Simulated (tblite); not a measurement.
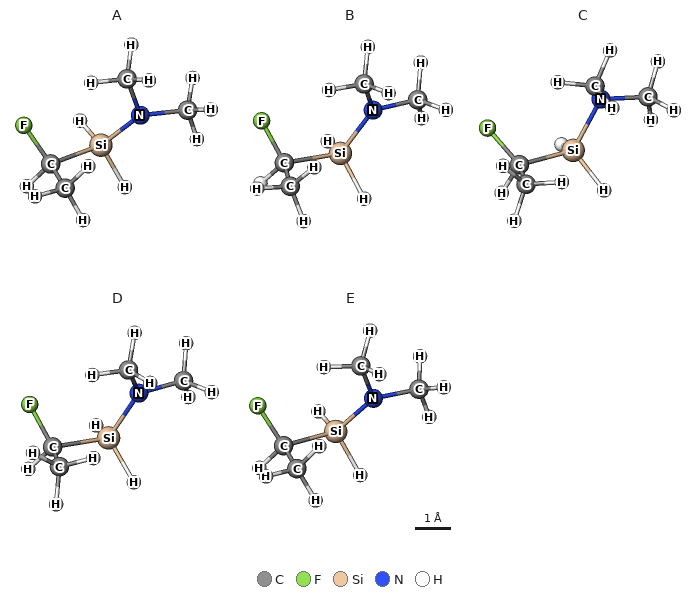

5 geometries from one relaxation of C4H12FNSi, in shuffled order. A ball-and-stick model, seen from a free direction.

Level of theory: tblite 0.8.0, GFN2-xTB geometry optimisation, gas phase. 

**Put them in the order of the run, from the start to the converged end.**

C, D, B, E, A. They are steps 0, 41, 78, 122, 177, at +13.9 kcal/mol, +2.41 kcal/mol, +1.16 kcal/mol, +0.71 kcal/mol relative to the last. After 177 geometry steps the energy has fallen by 13.9 kcal/mol. The atom that moves furthest after the best rigid fit is an H atom (1.05 Å). Largest moves by element: H 1.05 Å, N 0.56 Å, C 0.52 Å, F 0.43 Å, Si 0.30 Å. Among the contacts that change: C–Si 1.840 → 1.921 Å, N–Si 1.757 → 1.716 Å, C–H 1.118 → 1.086 Å, H–Si 1.495 → 1.473 Å. Bond angles that change, for instance: N–Si–H 106.5° → 117.1°, Si–N–C 111.6° → 120.5°, C–Si–N 115.8° → 108.6°. Among other motions, groups turn about C–C by about 50°. Cost: 3.4 s on 1 thread of Intel(R) Xeon(R) Processor @ 2.50GHz, on a shared host.
